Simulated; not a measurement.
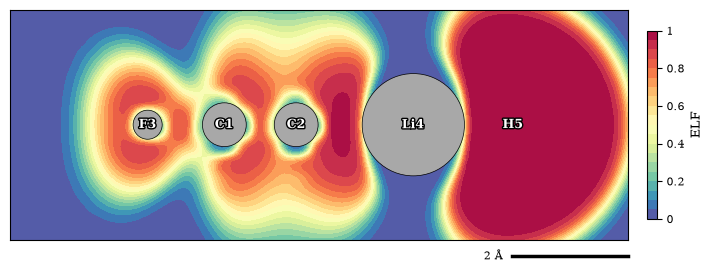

C2HFLi (charge −1). Electron localisation function on a plane that holds the molecular axis. Grey discs cover the atomic cores.

Geometry: B3LYP-D3(BJ)/def2-SVPD.

Theory: isolated molecule in a Gaussian basis; Kohn-Sham density functional theory, functional PBE0.

The calculation's input:

```
crystal:
  periodic: [false, false, false]
  atoms:
    - {symbol: C, position_ang: [0.000000, 0.000000, -1.626420]}
    - {symbol: C, position_ang: [0.000000, 0.000000, -0.390594]}
    - {symbol: F, position_ang: [0.000000, 0.000000, -2.945131]}
    - {symbol: Li, position_ang: [0.000000, 0.000000, 1.624017]}
    - {symbol: H, position_ang: [0.000000, 0.000000, 3.338129]}
basis:
  gaussian:
    orbitals: def2-TZVPD
total_charge: -1
output: {forces: true, orbitals: {seedname: orbitals}}
hamiltonian:
  xc: pbe0
```

Launched as:

```sh
dft run input.yaml --threads 1 --pin off --max-ram 2610MiB --events-out events.jsonl --progress --plain --runs-dir runs
```

Interpret the plot.

Answer.
- Atoms in the plane: C, F, Li and H.
- C–C (1.24 Å): the ELF peaks at about 0.80 between the atoms; a short, multiple covalent bond.
- C–F (1.32 Å): the ELF peaks at about 0.85 between the atoms, as expected for a shared but strongly polarised pair.
- C–Li (2.01 Å): the ELF peaks at about 1 in the valence shell of C, 0.7 Å from its nucleus, and is about 0.90 at the midpoint.
- Li–H (1.71 Å): the ELF climbs to about 1 towards the hydrogen.
- The ELF also peaks beside F3, away from the bonds: lone-pair regions.

The run behind this (5 atoms in its input) took 4.2 s of wall time on one thread of Arm Neoverse V1. The host was shared, and the program was a development build.
